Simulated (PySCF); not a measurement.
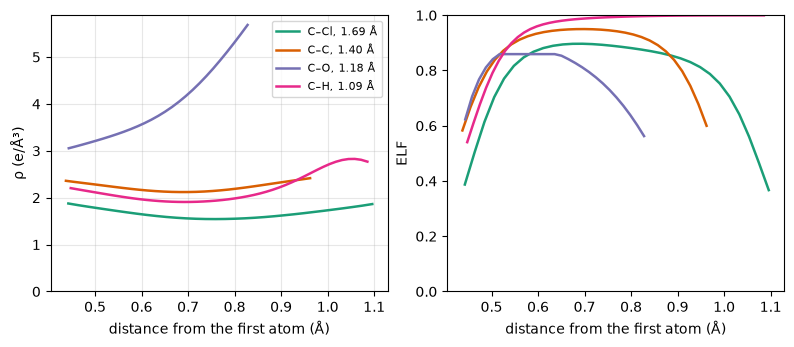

Figure. C₅H₆Cl₂O₂ (SMILES CC[C+](OC=O)[C](Cl)Cl) (charge +1, doublet). Electron density and ELF along straight lines between neighbouring atoms. The curves leave out the atomic cores.

Geometry: GFN2-xTB.

The calculation used PySCF 2.14.0, density-fitted response routines, UKS B3LYP, pcH-1 on C Cl H O, non-relativistic, mean-field spin-orbit, GIAO.

The calculation's input:

```
{"job": {"kind": "epr", "basis": "pcH-1"}, "charge": 1, "multiplicity": 2}
C     -0.889738    -1.207525     1.017093
C     -0.522624     0.268693     0.776844
C     -0.036841     0.544534    -0.581362
O      1.077233    -0.035346    -1.064812
C      2.133018    -0.401677    -0.274460
O      2.164088    -0.354867     0.906836
C     -0.681262     1.401749    -1.480733
Cl    -2.151500     2.139868    -1.111790
Cl    -0.026019     1.685662    -3.014171
H     -1.174515    -1.334169     2.056790
H     -0.064272    -1.881415     0.807028
H     -1.732340    -1.477535     0.384712
H     -1.358339     0.917860     1.030009
H      0.317362     0.468198     1.468811
H      2.941335    -0.726042    -0.942707
```

Run with:

```sh
OMP_NUM_THREADS=1 python probes_run.py task.json out
```

What kind of bonding do the profiles show?

Answer. C–Cl (1.69 Å): ρ is about 1.6 e/Å³ halfway; the ELF peaks at about 0.90 between the atoms, as expected for localised, covalent bonding.
C–C (1.40 Å): ρ is about 2.1 e/Å³ halfway; the ELF peaks at about 0.95 between the atoms: a covalent bond.
C–O (1.18 Å): the density is about 3.5 e/Å³ at the midpoint; the ELF peaks at about 0.85 between the atoms (a short, multiple covalent bond).
C–H (1.09 Å): ρ is about 2 e/Å³ halfway; the ELF climbs to about 1 towards the hydrogen, as it does in any bond to H: a covalent bond by its length.

The PySCF run behind this (15 atoms in its input) needed 2.4 min on one thread of Arm Neoverse V1, with a peak memory of 1.1 GiB. The host was shared with other jobs, which can slow a run.
